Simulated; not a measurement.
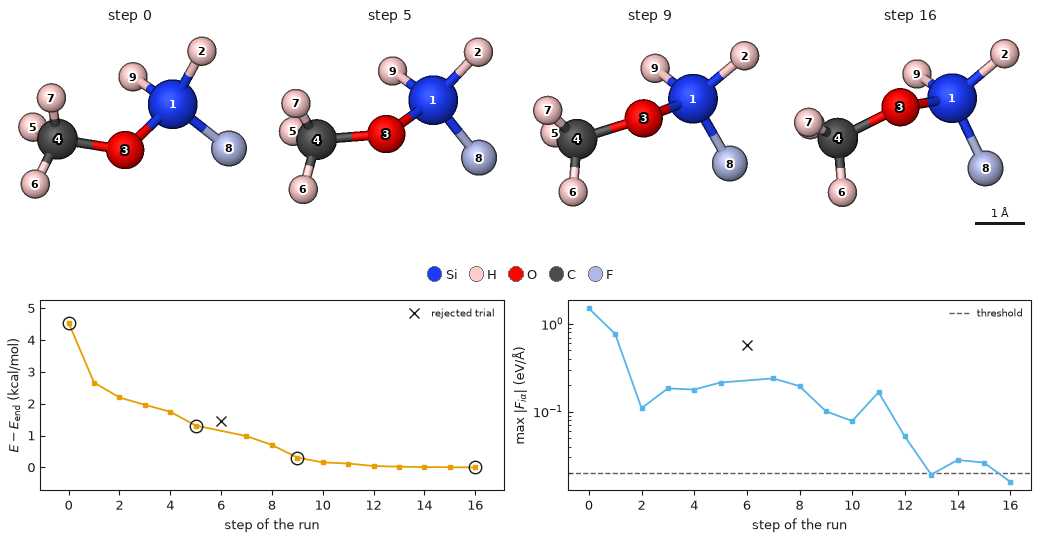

Frames of a relaxation of CH$_{5}$FOSi, marked on the history of the run. A ball-and-stick model, seen at a tilt.

The run prepares the start of a later molecular dynamics calculation, from a guessed geometry.

Computed with an electronic-structure code, RKS BLYP/def2-SVP. (no spin polarisation; force threshold 0.02 eV/Å; at most 40 steps)

What happens along the run?

Answer. O3 moves most after the best rigid fit: 0.93 Å. By element the largest moves are O 0.93 Å, H 0.70 Å, F 0.67 Å, Si 0.13 Å, C 0.02 Å. Among the contacts that change: Si1–F8 1.589 → 1.641 Å, Si1–H9 1.459 → 1.498 Å, Si1–H2 1.460 → 1.488 Å, Si1–O3 1.680 → 1.664 Å. Among the angles between lasting bonds that change: H2–Si1–H9 109.5° → 114.2°, H2–Si1–O3 109.4° → 106.1°, F8–Si1–H9 109.5° → 106.4°. Among other motions, groups turn about O3–C4 by about 85°, Si1–O3 by about 80°. After 15 accepted moves (16 points after the start) the energy has fallen by 4.54 kcal/mol. The largest force component goes from 1.5 to 0.016 eV/Å. The line search rejected the trial step at point 6 of the run, counted from 0. Cost: 18 s on 1 thread of AMD EPYC 9R45 96-Core Processor (Zen 5), with other jobs on the host, peak memory 0.16 GiB. From step 0 to 5: O3 moves most (0.38 Å), energy −3.23 kcal/mol. From step 5 to 9: O3 moves most (0.34 Å), energy −1.00 kcal/mol. From step 9 to 16: H6 moves most (0.32 Å), energy −0.31 kcal/mol.
